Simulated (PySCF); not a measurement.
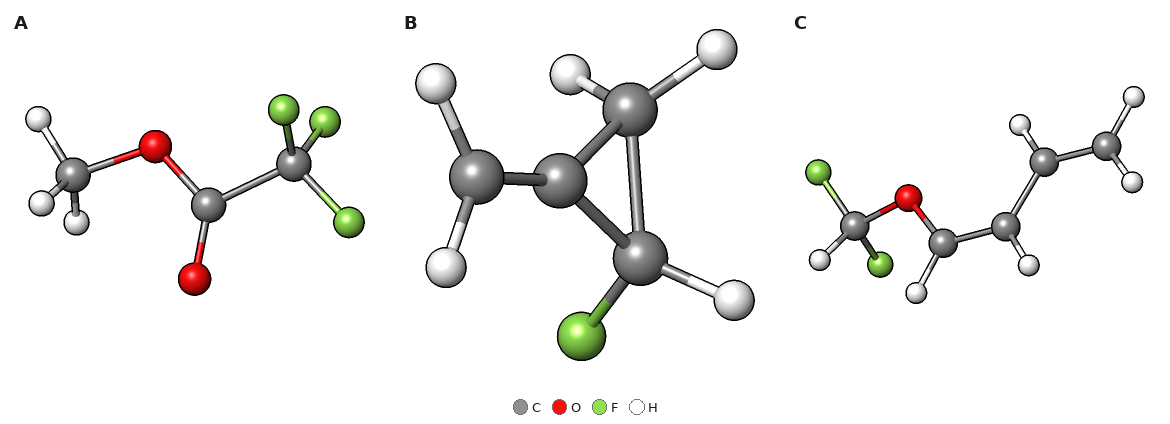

The picture comes from a calculation with PySCF.

Which panel belongs to which SMILES?
(1) C=C/C=C\OC(F)F
(2) C=C1C[C@@H]1F
(3) COC(=O)C(F)(F)F

Answer. A is (3), B is (2), C is (1).

Time and hardware: 3 timed runs behind this (inputs of 10 to 14 atoms) took 11 to 84 s of wall time each, on one thread (processor not recorded).
